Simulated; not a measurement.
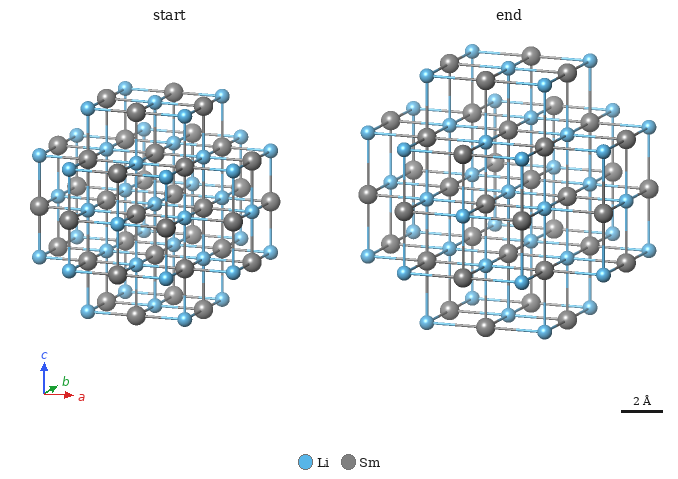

The structure of solid LiSm (a generated structure, set up in Fm-3m) (coarse preliminary run) before (left) and after (right) a relaxation, at one scale.

A ball-and-stick model of the conventional cell (4 times the calculation's cell), seen slightly off an axis. Lengths and directions refer to the drawn axes.

These are results of an electronic-structure code, DFT PBE, scalar-relativistic, plane waves, PAW; 4f electrons in the core of a trivalent norm-conserving potential, not measurements. Set-up: plane-wave cutoff 690 eV; k-point mesh 6 × 6 × 6; occupations gaussian; smearing width 0.1 eV; no spin polarisation; cell and atoms relaxed; force threshold 0.04 eV/Å; at most 70 steps.

### What changed between the two?

No atom moves by more than 0.005 Å relative to the cell. The volume changes by +79.3 %, with a = b = c 5.097 → 6.192 Å (+21.5 %). Near-neighbour distances that change, for instance: Li–Sm 2.548 → 3.096 Å. The space group stays Fm-3m (No. 225). The energy falls by 1.617 eV per cell of the calculation in 6 accepted moves (8 points after the start). All forces vanish by symmetry, so only the cell relaxes. Pressure: 27.46 GPa at the start and 0.02 GPa at the end. At 2 points the geometry stayed and the basis and grid were re-selected for the new cell (energy shift of 85.8 meV per cell of the calculation at most each time). Cost: 12 s on 1 thread of Arm Neoverse V1 (shared host), peak memory 0.32 GiB.
